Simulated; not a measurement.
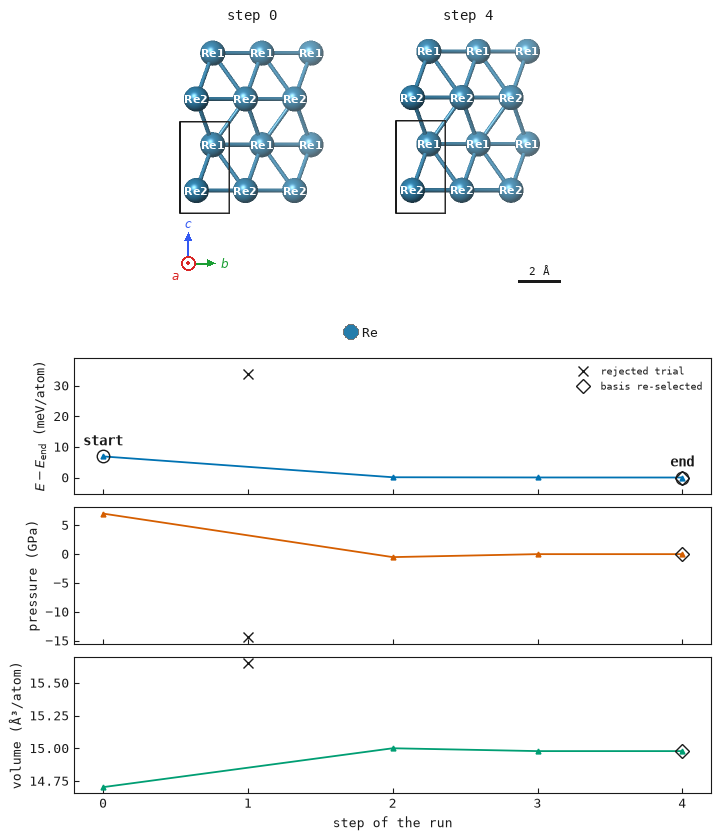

First and last geometry of a relaxation of solid Re (built on the hcp type) (coarse preliminary run), with the history of the run. A ball-and-stick model of the cell of the calculation, repeated 1 × 3 × 2 with one cell outlined, seen along the a axis.

These are results of DFT PBE, scalar-relativistic, plane waves, PAW, not measurements.

Input
```yaml
crystal:
  lattice:
    - [2.76, 0.0, 0.0]
    - [-1.38, 2.3902301144, 0.0]
    - [0.0, 0.0, 4.4574]
  atoms:
    - { symbol: Re, position: [0.3333333333, 0.6666666667, 0.75] }
    - { symbol: Re, position: [0.6666666667, 0.3333333333, 0.25] }
basis:
  ecutwfc: 600
  ecutrho_ratio: 5
kpoints:
  mp_grid: { grid: [8, 8, 4] }
hamiltonian:
  xc: pbe
scf:
  occupations: { method: gaussian, width: 0.05 }
output:
  forces: true
  stress: true
  eigenvalues: true
relax:
  f_tol: 0.03
  max_steps: 60
  cell: { stress_tol: 0.3 }
```

### Read the history and describe the run.

It converged. The energy falls by 6.9 meV per atom in 2 accepted moves (4 points after the start). All forces vanish by symmetry, so only the cell relaxes. Pressure: 6.99 GPa at the start and −0.03 GPa at the end. The line search rejected the trial step at point 1 of the run. The SCF was repeated once at an unchanged geometry on a basis and grid sized afresh for the cell, which shifted the energy by less than 0.05 meV per atom at most. The atoms keep their places relative to the cell (all moves are under 0.005 Å). The drawn cell changes as follows: a = b 2.760 → 2.770 Å (+0.4 %), c 4.457 → 4.508 Å (+1.1 %); the volume changes by +1.9 %. Some distances before and after: Re1–Re2 2.740 → 2.764 Å, Re1–Re1 2.760 → 2.770 Å. The space group stays P6_3/mmc (No. 194).

```json
{"step": "0", "E − E(0), meV/atom": "0.00", "pressure, GPa": "6.99", "volume, Å³/atom": "14.703", "note": ""}
{"step": "1", "E − E(0), meV/atom": "26.82", "pressure, GPa": "-14.45", "volume, Å³/atom": "15.650", "note": "rejected"}
{"step": "2", "E − E(0), meV/atom": "-6.80", "pressure, GPa": "-0.54", "volume, Å³/atom": "15.000", "note": ""}
{"step": "3", "E − E(0), meV/atom": "-6.87", "pressure, GPa": "-0.03", "volume, Å³/atom": "14.978", "note": ""}
{"step": "4", "E − E(0), meV/atom": "-6.89", "pressure, GPa": "-0.03", "volume, Å³/atom": "14.978", "note": "same geometry, new basis"}
```

A run of the PBE cell relaxation behind this (2 atoms in its input) took 1.1 s on 8 threads (processor not recorded). Launch command: `dft run input.yaml --threads 8 --pin off --max-ram 12288MiB --backend cpu --events-out ev --progress --plain --runs-dir out`. The program was a development build.
